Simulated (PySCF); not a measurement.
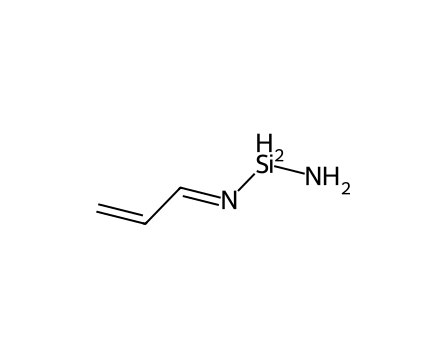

A structural formula.

Question: Transcribe the drawing into SMILES.

Answer: C=C/C=N/[SiH2]N

Question: Give the formula, hydrogens included.

Answer: C3H8N2Si.

Question: An optimisation with GFN2-xTB gave a structure of which point group?

Answer: C1. Other conformers may differ.

More results for the same structure follow; atom numbers are the same in all pictures, views and colours differ. Computed geometry: GFN2-xTB optimisation. No frequency run is at hand to confirm it as a minimum.

### Core levels

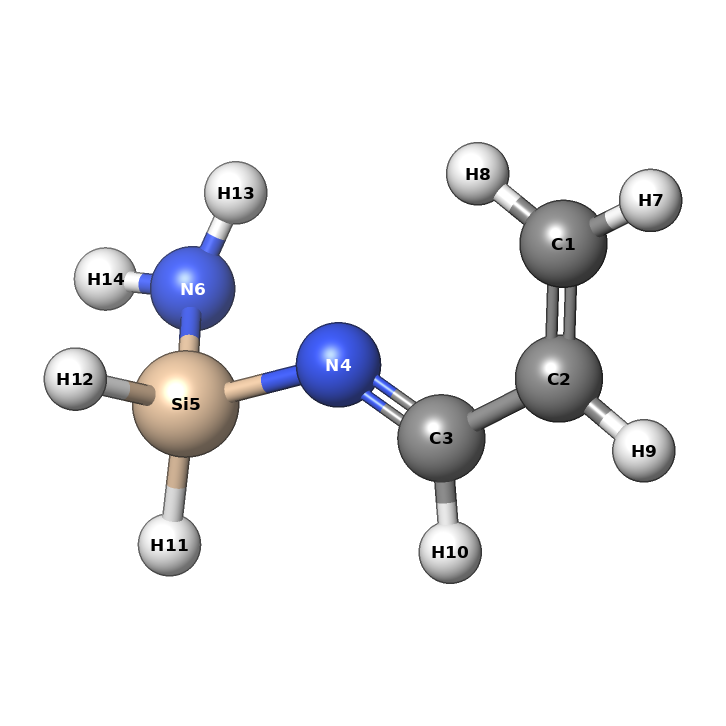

No frequency run is at hand to confirm it as a minimum. Level of theory: delta-SCF UKS SCAN, pcX-2 on the ionised atom, pcseg-1 elsewhere, spin-free X2C (PySCF 2.14.0).

Give the core-electron binding energies (to vacuum; p and d levels without spin–orbit splitting) of C1 1s, C2 1s, C3 1s, N4 1s, Si5 1s, Si5 2p, N6 1s.

```
atom  level  binding energy (eV)
  C1     1s                290.3
  C2     1s                290.6
  C3     1s                291.9
  N4     1s                403.5
 Si5     1s               1846.5
 Si5     2p                106.8
  N6     1s                404.3
```

### Excitation

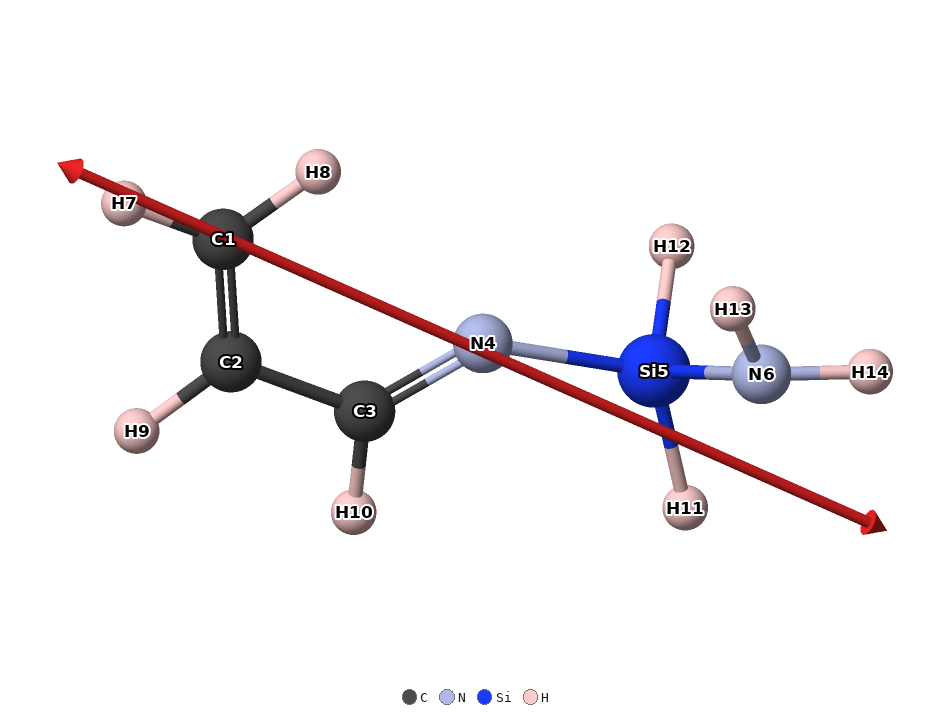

The double arrow shows the direction of the transition dipole to excited singlet state 2 (its length means nothing). No frequency run is at hand to confirm it as a minimum. Method: TDDFT ωB97X-D/def2-SVPD, vertical, gas phase, core orbitals frozen in the response (PySCF 2.14.0).

Question: How is the transition polarised?

Answer: Nearly parallel to the C2–C3 bond.

Question: Give its energy, strength and character.

Answer: 5.47 eV (227 nm), oscillator strength 0.29, mainly HOMO−1 → LUMO (weight 0.57); transition dipole 3.73 D.

### Polarisability

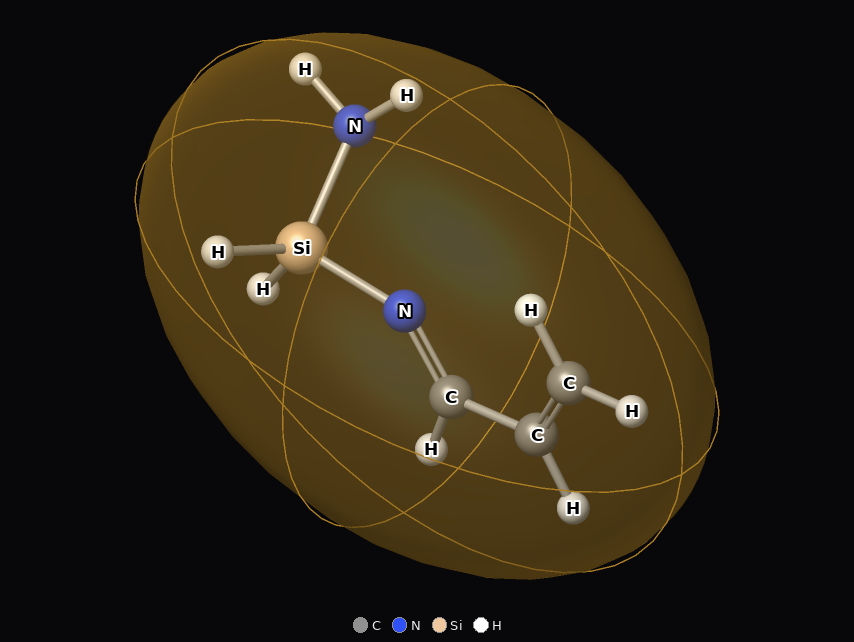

The ellipsoid shows the static dipole polarisability: its half-axes are proportional to the principal values. No frequency run is at hand to confirm it as a minimum. Method: ωB97X-D/def2-SVPD (PySCF 2.14.0).

Question: How large and how anisotropic is the polarisability?

Answer: Principal values 60.8, 77.2, 105.2 bohr³; mean 81.0 bohr³ (12.01 Å³); anisotropy 38.8 bohr³, so the longest axis is 1.73 times the shortest.

The geometry is semi-empirical. Around Si such bond lengths and angles can be off by a tenth of an ångström or more and by several degrees, and values that hang on the shape move with them.

Time and hardware: of two timed runs behind this (inputs of 14 atoms), the shorter took 54 s of wall time and the longer 2.6 min, on one thread of Arm Neoverse N1. For example: TDDFT wB97X-D/def2-SVPD, 54 s. The hosts were shared with other jobs, which can slow a run.
